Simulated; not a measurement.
# BH4O (doublet): inputs that go wrong at distance O1–H3 along a hydrogen transfer = 1.402 Å

2 inputs are run for BH4O (doublet) as typed; the log has to tell whether the result can be used and what must change.

Program: an electronic-structure code, Gaussian basis. Level of theory: the settings change from run to run. These are calculated values, not measurements.

## Step 1: What is computed

The geometry derives from fragments relaxed apart (PBE0/def2-TZVP) and kept rigid, so it is no stationary point. A hydrogen atom is moved between rigid fragments.

6 atoms, charge 0, spin multiplicity 2.

Atoms are counted from 1 here; the program's logs count them from 0.

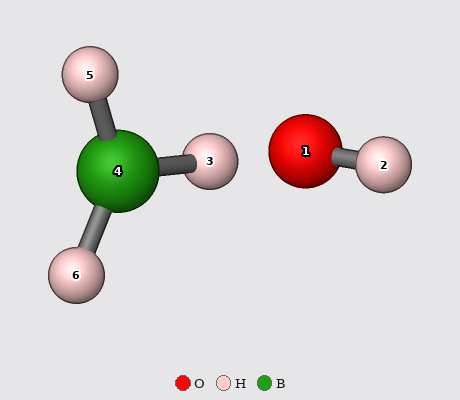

The geometry (oxygen red, hydrogen pink, boron green); atoms are numbered from 1 in the order of the file.

## Step 2: Attempt 1

in.yaml

```yaml
crystal:
  periodic: [false, false, false]
  atoms:
    - {symbol: O, position_ang: [-1.214220, -0.030281, 0.000000]}
    - {symbol: H, position_ang: [-1.463529, 0.896295, 0.000000]}
    - {symbol: H, position_ang: [0.187780, -0.030281, 0.000000]}
    - {symbol: B, position_ang: [1.534780, -0.030281, 0.000000]}
    - {symbol: H, position_ang: [2.043853, -0.030281, 1.077008]}
    - {symbol: H, position_ang: [2.043853, -0.030281, -1.077009]}
basis:
  gaussian: {orbitals: "6-31G*"}
magnetization: {spin_polarized: false, initial_magnetization: 1}
correlation: {method: sc_nevpt2, electrons: valence}
accuracy: high
output: {forces: true}
```

The run is started by

```
dft run in.yaml --threads 1 --pin off --events-out ev --progress --plain --max-ram 2393MiB
```

Standard output:

```text
Error: this correlation method needs an active space: name one as the reference
```

Run time: 0.03 s. Hardware: 1 thread of Arm Neoverse V2, shared host.

What is wrong: The run was refused. This method needs an active space and has none. To mend it, add an active_space block.

## Step 3: Attempt 2

in.yaml

```yaml
crystal:
  periodic: [false, false, false]
  atoms:
    - {symbol: O, position_ang: [-1.214220, -0.030281, 0.000000]}
    - {symbol: H, position_ang: [-1.463529, 0.896295, 0.000000]}
    - {symbol: H, position_ang: [0.187780, -0.030281, 0.000000]}
    - {symbol: B, position_ang: [1.534780, -0.030281, 0.000000]}
    - {symbol: H, position_ang: [2.043853, -0.030281, 1.077008]}
    - {symbol: H, position_ang: [2.043853, -0.030281, -1.077009]}
basis:
  gaussian: {orbitals: def2-SVP}
magnetization: {spin_polarized: false, initial_magnetization: 1}
hamiltonian: {xc: pbe}
correlation: {active_space: {window: {electrons: 3, orbitals: 3}}}
scf: {lower_state_search: off}
```

Launched as before.

Standard output:

```text
Error: invalid value for `correlation.active_space`: it starts from restricted Hartree–Fock orbitals; set hamiltonian.xc: hf without magnetization.spin_polarized
```

Run time: 0.03 s. Hardware: 1 thread of Arm Neoverse V2, shared host.

**Diagnosis.** The run was refused. An active space is asked on a functional's orbitals. To mend it, start from Hartree-Fock.

## Step 4: How the runs ended

| attempt | level | ended | cause | time |
| --- | --- | --- | --- | --- |
| 1 | 'sc_nevpt2'/6-31G* | refused | this method needs an active space and has none | 0.03 s |
| 2 | CASSCF(3,3)/def2-SVP | refused | an active space is asked on a functional's orbitals | 0.03 s |

2 refused.
